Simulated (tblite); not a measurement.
# Run report: C₅H₅F₃, geometry relaxation

The run: geometry relaxation of C₅H₅F₃, SMILES CC=C=CC(F)(F)F. Method and program: GFN2-xTB geometry optimisation, gas phase (tblite 0.8.0).

It belongs to a series of runs on one base structure; here: H replaced by CH3.

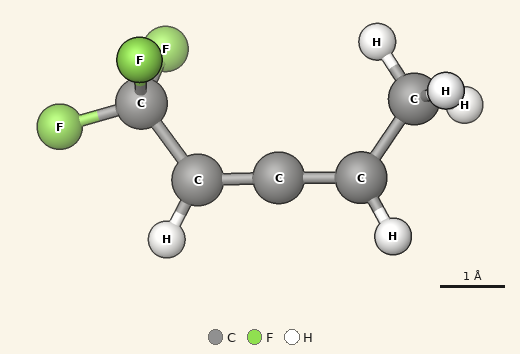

Figure 1. The starting structure (ball-and-stick view, seen on its broad side). Bond lengths as drawn: C–C 1.29 to 1.50 Å, C–F 1.35 to 1.37 Å and C–H 1.06 to 1.10 Å.

### The input
```
{"job": {"kind": "relax", "xc": "GFN2-xTB", "basis": "xTB"}, "charge": 0, "multiplicity": 1}
C     -2.089900     0.068500     1.004100
C     -1.240000     0.892500     0.091600
C     -0.000600     0.590900    -0.218700
C      1.215000     0.306500    -0.553900
C      2.051000    -0.759800     0.086600
F      2.275300    -0.522600     1.392200
F      1.486800    -1.983600    -0.020100
F      3.273300    -0.834000    -0.516600
H     -1.573300    -0.822800     1.372300
H     -3.002300    -0.251900     0.476200
H     -2.409100     0.667100     1.866800
H     -1.681100     1.789500    -0.305500
H      1.690500     0.860100    -1.328600
```

The first line tells a small driver script what to run in tblite; the rest is the geometry in Å.

Launch command:
```bash
OMP_NUM_THREADS=1 python <driver script> task.json out
```

### What the program printed
```
step      E/eV     max force
  0    -743.38596    2.280
  1    -743.49638    3.138
  2    -743.64958    1.348
  3    -743.87154    1.333
  4    -744.10837    2.252
  5    -744.25912    1.484
  6    -744.43662    1.004
  7    -744.55125    1.164
  8    -744.67482    1.044
  9    -744.75154    0.903
 10    -744.81560    0.950
 11    -744.91563    1.336
 12    -745.05005    1.798
 13    -745.16078    1.018
 14    -745.22465    0.807
 15    -745.28679    0.759
 16    -745.32530    0.716
 17    -745.35610    0.421
 18    -745.36695    0.323
 19    -745.37583    0.255
 20    -745.38250    0.208
 21    -745.38782    0.161
 22    -745.39064    0.171
 23    -745.39290    0.121
 24    -745.39588    0.121
 25    -745.39853    0.111
 26    -745.40045    0.104
 27    -745.40188    0.106
 28    -745.40348    0.113
 29    -745.40569    0.143
 30    -745.40838    0.146
 31    -745.41130    0.171
 32    -745.41476    0.189
 33    -745.41956    0.188
 34    -745.42558    0.222
 35    -745.43119    0.217
 36    -745.43512    0.159
 37    -745.43815    0.143
 38    -745.44129    0.170
 39    -745.44430    0.171
 40    -745.44678    0.150
 41    -745.44866    0.130
 42    -745.45013    0.121
 43    -745.45123    0.086
 44    -745.45182    0.068
 45    -745.45213    0.044
 46    -745.45232    0.034
 47    -745.45257    0.035
 48    -745.45281    0.039
 49    -745.45327    0.055
 50    -745.45384    0.077
 51    -745.45454    0.095
 52    -745.45517    0.093
 53    -745.45576    0.072
 54    -745.45639    0.061
 55    -745.45714    0.072
 56    -745.45792    0.074
 57    -745.45857    0.069
 58    -745.45913    0.062
 59    -745.45969    0.054
 60    -745.46024    0.058
 61    -745.46063    0.052
 62    -745.46085    0.045
 63    -745.46097    0.037
 64    -745.46108    0.037
 65    -745.46119    0.032
 66    -745.46133    0.032
 67    -745.46143    0.044
 68    -745.46172    0.063
 69    -745.46214    0.070
 70    -745.46277    0.067
 71    -745.46345    0.069
 72    -745.46413    0.073
 73    -745.46486    0.087
 74    -745.46551    0.081
 75    -745.46564    0.110
 76    -745.46632    0.045
 77    -745.46649    0.033
 78    -745.46663    0.023
 79    -745.46672    0.019
 80    -745.46678    0.016
 81    -745.46681    0.013
 82    -745.46682    0.009
```

### Trajectory as extended XYZ (Å, eV, eV/Å), 17 of the 83 frames kept, from step=0 to step=82
```
13
Properties=species:S:1:pos:R:3:forces:R:3 step=0 energy=-743.38596
C    -2.0899    0.0685    1.0041   -1.0330  -0.9640  -0.7990
C    -1.2400    0.8925    0.0916    0.5960  -0.1310   0.1720
C    -0.0006    0.5909   -0.2187   -2.1100   0.5550   0.6610
C     1.2150    0.3065   -0.5539    1.6030  -0.9140  -0.3670
C     2.0510   -0.7598    0.0866    0.7150   1.1860   0.2180
F     2.2753   -0.5226    1.3922    0.1710  -0.5040   0.2460
F     1.4868   -1.9836   -0.0201    0.2120   0.5500   0.1180
F     3.2733   -0.8340   -0.5166   -0.7050  -0.1090   0.4090
H    -1.5733   -0.8228    1.3723   -0.0250   0.2490  -0.1880
H    -3.0023   -0.2519    0.4762    0.0650  -0.0580   0.2880
H    -2.4091    0.6671    1.8668    0.2750   0.0200  -0.3270
H    -1.6811    1.7895   -0.3055    0.2980   0.8410   0.9710
H     1.6905    0.8601   -1.3286   -0.0600  -0.7210  -1.4010
13
Properties=species:S:1:pos:R:3:forces:R:3 step=5 energy=-744.25912
C    -2.1640    0.0052    0.9168    0.3740   0.3520  -0.1510
C    -1.2454    0.9074    0.1276    1.0230   0.0460  -0.5170
C    -0.0008    0.6001   -0.2023   -1.4140   0.4410   0.0960
C     1.2115    0.3245   -0.6050    0.7520   0.1920  -0.0550
C     2.1074   -0.6312    0.1553   -0.3230  -0.7480  -0.2680
F     2.3259   -0.5846    1.4813    0.0040   0.8180  -0.3520
F     1.5171   -1.8614    0.0166   -0.3860  -0.1410   0.0420
F     3.2689   -0.8305   -0.4663    0.5420   0.6200   0.1410
H    -1.5826   -0.8189    1.3181   -0.2000  -0.3530  -0.3640
H    -3.1040   -0.3139    0.4615    0.3530   0.0810  -0.0890
H    -2.3696    0.6422    1.7709   -0.4980  -0.0210   0.2520
H    -1.5913    1.9420   -0.0311    0.4190  -0.3490   0.7200
H     1.6226    0.6195   -1.5969   -0.6470  -0.9390   0.5440
13
Properties=species:S:1:pos:R:3:forces:R:3 step=10 energy=-744.81560
C    -2.1481    0.0243    0.8626    0.1250   0.0530   0.1530
C    -1.1908    0.9520    0.1527    0.2630   0.1820   0.5950
C     0.0038    0.6348   -0.2509   -0.2860   0.0100   0.4630
C     1.2188    0.3205   -0.6118   -0.4700  -0.4160  -0.7130
C     2.1092   -0.6109    0.1436   -0.1490   0.0330   0.1160
F     2.3282   -0.4202    1.4409   -0.3330   0.2680   0.2960
F     1.4895   -1.8331    0.0490    0.6450   0.0490   0.1040
F     3.3286   -0.7081   -0.3922   -0.0700  -0.2150  -0.2880
H    -1.6369   -0.8802    1.1732    0.1510  -0.0510   0.0300
H    -3.0599   -0.3030    0.3849   -0.0780   0.2740  -0.6450
H    -2.4539    0.5918    1.7426   -0.0150  -0.2280   0.1120
H    -1.4235    1.9996    0.3252    0.0980  -0.0170  -0.1640
H     1.4306    0.2330   -1.6733    0.1180   0.0590  -0.0610
13
Properties=species:S:1:pos:R:3:forces:R:3 step=15 energy=-745.28679
C    -2.1243    0.0399    0.8564    0.0130  -0.0200   0.0530
C    -1.0800    1.0178    0.4004   -0.3300   0.1260   0.0540
C    -0.0022    0.6489   -0.1976    0.4560  -0.3620  -0.4870
C     1.0634    0.1266   -0.7296    0.2990  -0.0690   0.1820
C     2.0709   -0.5800    0.1278    0.2950   0.1750  -0.2010
F     2.1800   -0.1303    1.3880   -0.0560  -0.2240  -0.2770
F     1.6880   -1.8671    0.1557    0.0380  -0.4880   0.5320
F     3.3209   -0.6209   -0.3896   -0.2670   0.3150   0.1330
H    -1.6610   -0.9317    1.0371   -0.1010   0.1310   0.0860
H    -2.9074   -0.1144    0.1104    0.0700   0.2160   0.0520
H    -2.5702    0.4327    1.7724   -0.0140  -0.2330  -0.1290
H    -1.2512    2.0642    0.5822   -0.0940   0.1550   0.1460
H     1.2688   -0.0853   -1.7673   -0.3100   0.2790  -0.1450
13
Properties=species:S:1:pos:R:3:forces:R:3 step=20 energy=-745.38250
C    -2.1123    0.0524    0.8504    0.0370   0.0340  -0.0810
C    -1.0445    1.0309    0.4347   -0.0050  -0.0600  -0.0040
C    -0.0007    0.6226   -0.2172   -0.0910   0.0540   0.1450
C     1.0454    0.0598   -0.7504   -0.1650  -0.0380   0.0170
C     2.0725   -0.5973    0.1143   -0.1400  -0.0820   0.0380
F     2.1344   -0.0889    1.3487    0.0440   0.0420   0.1190
F     1.7696   -1.9129    0.2662    0.1370   0.0630   0.0180
F     3.3084   -0.5554   -0.3900    0.1140   0.0040  -0.0790
H    -1.6784   -0.9304    1.0153   -0.0030  -0.0190  -0.0650
H    -2.8561   -0.0277    0.0600   -0.0950   0.0010   0.0220
H    -2.6059    0.3669    1.7659    0.0480   0.1260  -0.0380
H    -1.2170    2.0789    0.6556    0.1190  -0.1700  -0.0120
H     1.1803   -0.0983   -1.8070    0.0000   0.0460  -0.0810
13
Properties=species:S:1:pos:R:3:forces:R:3 step=26 energy=-745.40045
C    -2.1226    0.0541    0.8329   -0.0520   0.0280   0.0180
C    -1.0416    1.0183    0.4478    0.0270   0.0260  -0.0670
C    -0.0023    0.6096   -0.2024    0.0060  -0.0690  -0.0210
C     1.0192    0.0226   -0.7512    0.0440  -0.0620   0.0190
C     2.0683   -0.6032    0.1166    0.0680   0.0030   0.0230
F     2.1333   -0.0628    1.3428   -0.0150  -0.0070  -0.0200
F     1.8311   -1.9226    0.3046    0.0180   0.0610  -0.0250
F     3.3013   -0.5225   -0.4027    0.0350   0.0080  -0.0660
H    -1.6948   -0.9357    0.9783   -0.1040   0.0090  -0.0030
H    -2.8773   -0.0047    0.0492   -0.0200   0.0260   0.0220
H    -2.5986    0.3880    1.7495   -0.0330  -0.0400   0.0430
H    -1.1686    2.0602    0.6969   -0.0220   0.0200   0.0280
H     1.1484   -0.1007   -1.8159    0.0470  -0.0030   0.0510
13
Properties=species:S:1:pos:R:3:forces:R:3 step=31 energy=-745.41130
C    -2.1550    0.0699    0.8256   -0.0170  -0.0320   0.0470
C    -1.0471    1.0057    0.4376   -0.0580  -0.0800   0.0610
C    -0.0069    0.5650   -0.1902    0.0060   0.0660  -0.0170
C     1.0226   -0.0080   -0.7386   -0.0260   0.0820  -0.0470
C     2.0934   -0.6060    0.1154   -0.0240   0.0260  -0.0310
F     2.1451   -0.0501    1.3347    0.1700  -0.0170   0.0010
F     1.8931   -1.9251    0.3187    0.0420  -0.0520  -0.0050
F     3.3108   -0.4964   -0.4402   -0.0010   0.0200   0.1160
H    -1.7603   -0.9344    0.9564   -0.0260  -0.0310  -0.0060
H    -2.9252    0.0261    0.0561   -0.0110   0.1270   0.0310
H    -2.5987    0.3999    1.7600   -0.0770   0.0050  -0.0040
H    -1.1470    2.0470    0.7128    0.0180  -0.0600  -0.0850
H     1.1710   -0.0932   -1.8018    0.0050  -0.0550  -0.0600
13
Properties=species:S:1:pos:R:3:forces:R:3 step=36 energy=-745.43512
C    -2.2336    0.0904    0.8349    0.0120  -0.0200  -0.0450
C    -1.0687    0.9465    0.4333    0.1320  -0.0600   0.0650
C    -0.0203    0.4944   -0.1801   -0.0480  -0.0980   0.0090
C     1.0367   -0.0341   -0.7262    0.0800  -0.0260   0.0670
C     2.1479   -0.6004    0.1093    0.0640   0.0240   0.0550
F     2.2452   -0.0386    1.3225   -0.0600   0.0060   0.0530
F     2.0206   -1.9294    0.3239   -0.0700   0.0920  -0.0510
F     3.3450   -0.4405   -0.4762    0.0310   0.0030  -0.0710
H    -1.9217   -0.9474    0.9163   -0.0370  -0.0270  -0.0090
H    -3.0289    0.1505    0.0919    0.0220   0.0600  -0.0130
H    -2.6399    0.4193    1.7895    0.0790   0.0210  -0.0370
H    -1.1119    1.9951    0.6958   -0.0540   0.0100  -0.0540
H     1.2252   -0.1054   -1.7884   -0.1500   0.0140   0.0310
13
Properties=species:S:1:pos:R:3:forces:R:3 step=41 energy=-745.44866
C    -2.2638    0.0974    0.8318   -0.0280  -0.0190   0.0270
C    -1.0588    0.9034    0.4559   -0.0970   0.0300  -0.0770
C    -0.0262    0.4316   -0.1640    0.1040  -0.0090   0.0770
C     1.0504   -0.0541   -0.7095   -0.0230   0.0480  -0.0100
C     2.1859   -0.5868    0.1108   -0.0150   0.0090  -0.0280
F     2.2811   -0.0221    1.3250    0.0150  -0.0340  -0.0800
F     2.0779   -1.9158    0.3222    0.0200   0.0050   0.0190
F     3.3681   -0.4058   -0.5027   -0.0300   0.0100   0.0710
H    -2.0190   -0.9613    0.8847   -0.0410   0.0420  -0.0450
H    -3.0589    0.2424    0.0976    0.0790  -0.0070   0.0120
H    -2.6431    0.4277    1.7959    0.0330  -0.0160   0.0310
H    -1.1003    1.9635    0.6756    0.0080  -0.0330  -0.0120
H     1.2022   -0.1196   -1.7769   -0.0250  -0.0270   0.0170
13
Properties=species:S:1:pos:R:3:forces:R:3 step=46 energy=-745.45232
C    -2.2827    0.1034    0.8322    0.0090   0.0090  -0.0180
C    -1.0644    0.8852    0.4523   -0.0070   0.0060   0.0110
C    -0.0219    0.4029   -0.1416    0.0070   0.0220   0.0130
C     1.0539   -0.0646   -0.7026   -0.0020  -0.0150   0.0140
C     2.2024   -0.5823    0.1066    0.0040  -0.0090   0.0020
F     2.2997   -0.0125    1.3163   -0.0040   0.0090   0.0180
F     2.1167   -1.9115    0.3272    0.0110  -0.0100  -0.0130
F     3.3785   -0.3838   -0.5098    0.0080  -0.0060  -0.0030
H    -2.0754   -0.9626    0.8584    0.0140   0.0030  -0.0150
H    -3.0694    0.2872    0.1007   -0.0280   0.0080   0.0180
H    -2.6421    0.4279    1.8060    0.0140  -0.0230   0.0020
H    -1.0886    1.9450    0.6717   -0.0200   0.0180  -0.0190
H     1.1888   -0.1337   -1.7712   -0.0070  -0.0110  -0.0100
13
Properties=species:S:1:pos:R:3:forces:R:3 step=51 energy=-745.45454
C    -2.2839    0.1053    0.8281    0.0050  -0.0140   0.0250
C    -1.0696    0.8914    0.4450    0.0220   0.0370  -0.0270
C    -0.0103    0.4113   -0.1220   -0.0860  -0.0140  -0.0380
C     1.0557   -0.0688   -0.6921    0.0010   0.0080  -0.0230
C     2.2105   -0.5858    0.1081    0.0010   0.0100   0.0040
F     2.3046   -0.0169    1.3199    0.0170  -0.0540  -0.0080
F     2.1293   -1.9173    0.3178    0.0060   0.0160   0.0300
F     3.3867   -0.3835   -0.5072   -0.0080   0.0200  -0.0050
H    -2.0781   -0.9609    0.8360    0.0150  -0.0150  -0.0490
H    -3.0884    0.3049    0.1197    0.0190   0.0040   0.0070
H    -2.6246    0.4080    1.8157    0.0180   0.0080   0.0110
H    -1.1114    1.9553    0.6423   -0.0030   0.0090   0.0050
H     1.1752   -0.1426   -1.7647   -0.0070  -0.0160   0.0700
13
Properties=species:S:1:pos:R:3:forces:R:3 step=56 energy=-745.45792
C    -2.2749    0.1044    0.8242    0.0050   0.0220  -0.0140
C    -1.0784    0.9162    0.4314   -0.0170  -0.0380   0.0120
C    -0.0138    0.4280   -0.1178    0.0370   0.0060   0.0010
C     1.0498   -0.0714   -0.6770   -0.0180   0.0020   0.0360
C     2.2132   -0.5883    0.1134   -0.0350  -0.0010   0.0290
F     2.3107   -0.0371    1.3309    0.0070   0.0310   0.0340
F     2.1392   -1.9215    0.3149   -0.0090  -0.0170  -0.0240
F     3.3885   -0.3767   -0.5024   -0.0620   0.0270  -0.0200
H    -2.0572   -0.9603    0.7850   -0.0020   0.0500   0.0070
H    -3.1006    0.3189    0.1451    0.0140   0.0090   0.0130
H    -2.5890    0.3776    1.8301    0.0220  -0.0420  -0.0080
H    -1.1412    1.9816    0.6152    0.0110  -0.0240  -0.0140
H     1.1491   -0.1710   -1.7464    0.0470  -0.0270  -0.0510
13
Properties=species:S:1:pos:R:3:forces:R:3 step=62 energy=-745.46085
C    -2.2817    0.1131    0.8184   -0.0010  -0.0140  -0.0020
C    -1.0841    0.9188    0.4239   -0.0070  -0.0050   0.0110
C    -0.0149    0.4222   -0.1076    0.0010   0.0020  -0.0140
C     1.0435   -0.0920   -0.6604   -0.0020  -0.0060   0.0060
C     2.2191   -0.5872    0.1239   -0.0010  -0.0010  -0.0170
F     2.3289   -0.0389    1.3420   -0.0390  -0.0100  -0.0200
F     2.1782   -1.9240    0.3136    0.0020   0.0270   0.0070
F     3.3757   -0.3420   -0.5155    0.0150  -0.0050   0.0140
H    -2.0818   -0.9502    0.7256    0.0010  -0.0180  -0.0040
H    -3.1222    0.3714    0.1749   -0.0030   0.0150   0.0180
H    -2.5594    0.3377    1.8463    0.0080   0.0060   0.0020
H    -1.1495    1.9858    0.5908    0.0130   0.0110  -0.0050
H     1.1438   -0.2142   -1.7295    0.0150  -0.0010   0.0050
13
Properties=species:S:1:pos:R:3:forces:R:3 step=67 energy=-745.46143
C    -2.2818    0.1132    0.8176    0.0020   0.0050   0.0100
C    -1.0832    0.9187    0.4259    0.0210   0.0040  -0.0200
C    -0.0151    0.4214   -0.1079   -0.0150  -0.0140  -0.0120
C     1.0399   -0.1004   -0.6596    0.0190   0.0040  -0.0400
C     2.2189   -0.5864    0.1232    0.0010   0.0020   0.0130
F     2.3191   -0.0354    1.3403   -0.0070   0.0110   0.0170
F     2.1898   -1.9217    0.3168   -0.0030  -0.0140  -0.0030
F     3.3752   -0.3331   -0.5141   -0.0020   0.0030   0.0180
H    -2.0887   -0.9505    0.7099   -0.0060   0.0080  -0.0100
H    -3.1246    0.3890    0.1845   -0.0070  -0.0070   0.0080
H    -2.5522    0.3262    1.8497    0.0120   0.0030   0.0160
H    -1.1454    1.9873    0.5881   -0.0040  -0.0140   0.0050
H     1.1436   -0.2278   -1.7278   -0.0120   0.0080  -0.0030
13
Properties=species:S:1:pos:R:3:forces:R:3 step=72 energy=-745.46413
C    -2.2758    0.1173    0.8238   -0.0130   0.0120  -0.0080
C    -1.0789    0.9108    0.4039   -0.0180   0.0040   0.0210
C    -0.0196    0.4062   -0.1401    0.0030   0.0000  -0.0070
C     1.0439   -0.1125   -0.6798   -0.0490  -0.0490   0.0240
C     2.2114   -0.5799    0.1328   -0.0090   0.0010  -0.0180
F     2.2591   -0.0319    1.3552    0.0360  -0.0030  -0.0270
F     2.2133   -1.9167    0.3206   -0.0420   0.0050  -0.0090
F     3.3775   -0.2988   -0.4742    0.0200   0.0350   0.0510
H    -2.1168   -0.9417    0.6445   -0.0210  -0.0170   0.0350
H    -3.1473    0.4485    0.2615   -0.0120  -0.0020  -0.0400
H    -2.4870    0.2827    1.8794    0.0700  -0.0210  -0.0030
H    -1.1371    1.9794    0.5624    0.0160   0.0220  -0.0090
H     1.1529   -0.2629   -1.7436    0.0190   0.0160  -0.0120
13
Properties=species:S:1:pos:R:3:forces:R:3 step=77 energy=-745.46649
C    -2.2653    0.1178    0.8278   -0.0060  -0.0190  -0.0040
C    -1.0776    0.9127    0.3867   -0.0150   0.0090  -0.0140
C    -0.0250    0.4059   -0.1682    0.0020   0.0130  -0.0010
C     1.0413   -0.1187   -0.6962   -0.0030   0.0070   0.0010
C     2.1968   -0.5766    0.1383    0.0030  -0.0010   0.0110
F     2.2134   -0.0365    1.3646   -0.0040   0.0020   0.0150
F     2.1993   -1.9142    0.3164    0.0000  -0.0180  -0.0050
F     3.3781   -0.2801   -0.4300   -0.0030   0.0080  -0.0110
H    -2.1184   -0.9379    0.6194   -0.0210  -0.0190   0.0170
H    -3.1582    0.4647    0.3083    0.0260   0.0020   0.0100
H    -2.4223    0.2538    1.8969    0.0070   0.0010  -0.0130
H    -1.1344    1.9823    0.5399    0.0130   0.0120  -0.0050
H     1.1679   -0.2727   -1.7575    0.0000   0.0020  -0.0020
13
Properties=species:S:1:pos:R:3:forces:R:3 step=82 energy=-745.46682
C    -2.2629    0.1158    0.8290    0.0030   0.0040   0.0010
C    -1.0799    0.9127    0.3777    0.0020  -0.0020   0.0040
C    -0.0257    0.4069   -0.1747    0.0020   0.0050  -0.0030
C     1.0429   -0.1163   -0.6988   -0.0020   0.0000   0.0040
C     2.1941   -0.5760    0.1411   -0.0020  -0.0010   0.0000
F     2.2038   -0.0418    1.3702   -0.0020  -0.0030  -0.0020
F     2.1955   -1.9149    0.3126    0.0080   0.0000  -0.0040
F     3.3775   -0.2759   -0.4210    0.0000   0.0010   0.0030
H    -2.1237   -0.9405    0.6171   -0.0050   0.0020   0.0020
H    -3.1605    0.4694    0.3241   -0.0010  -0.0040  -0.0030
H    -2.4041    0.2486    1.9006    0.0010   0.0020  -0.0010
H    -1.1354    1.9832    0.5279   -0.0050  -0.0010   0.0000
H     1.1739   -0.2708   -1.7594    0.0010  -0.0030  -0.0020
```

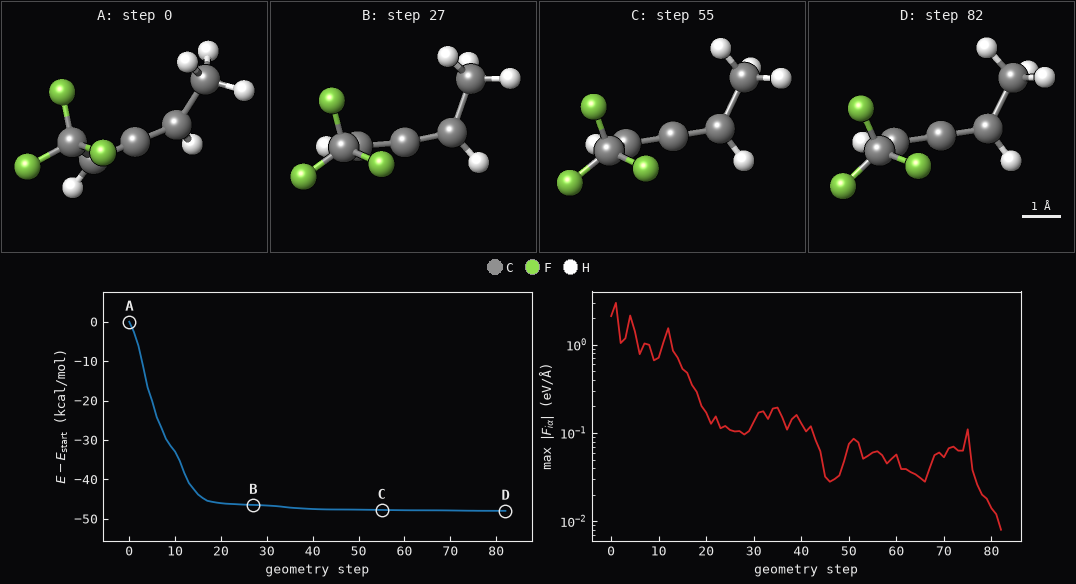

Figure 2. Frames of the relaxation (ball-and-stick view, seen at a tilt) above the curves, on which the letters mark them (steps are counted from 0).

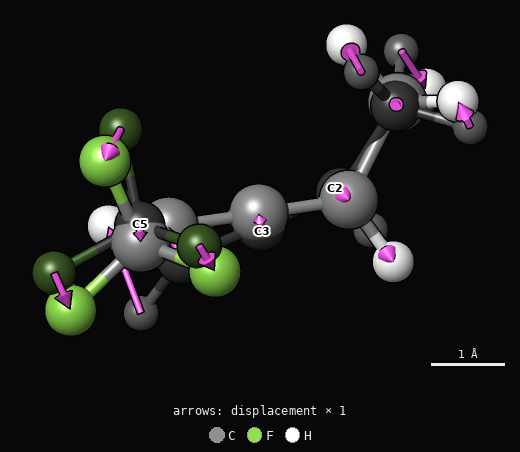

Figure 3. Start (faint) and end (solid) with the displacements as pink arrows, at true length (ball-and-stick view, seen at a tilt). The two geometries are laid on each other by the best rigid fit. The energy falls by 48.0 kcal/mol in 82 geometry steps. Largest force component: 2.1 eV/Å at the start, 0.008 eV/Å at the end. The largest move after the best rigid fit is that of H13, 1.31 Å. Largest moves by element: H 1.31 Å, F 0.76 Å, C 0.48 Å. Among the contacts that change: C5–F8 1.365 → 1.344 Å, C2–C3 1.313 → 1.293 Å, C4–H13 1.064 → 1.080 Å, C1–H10 1.102 → 1.089 Å. Among the angles that change: C3–C4–H13 119.6° → 123.6°, C3–C4–C5 124.8° → 122.0°. (Atoms are counted from 1 in the order of the input.)

### Key numbers

```tsv
quantity	value
outcome	converged
total energy	−745.4668 eV
hardware	1 CPU thread, shared host
peak memory	0.17 GiB
```

The GFN2-xTB geometry optimisation behind this (13 atoms in its input) took 0.43 s of wall time on one thread of Arm Neoverse V1. The machine was shared, so the time is rough.
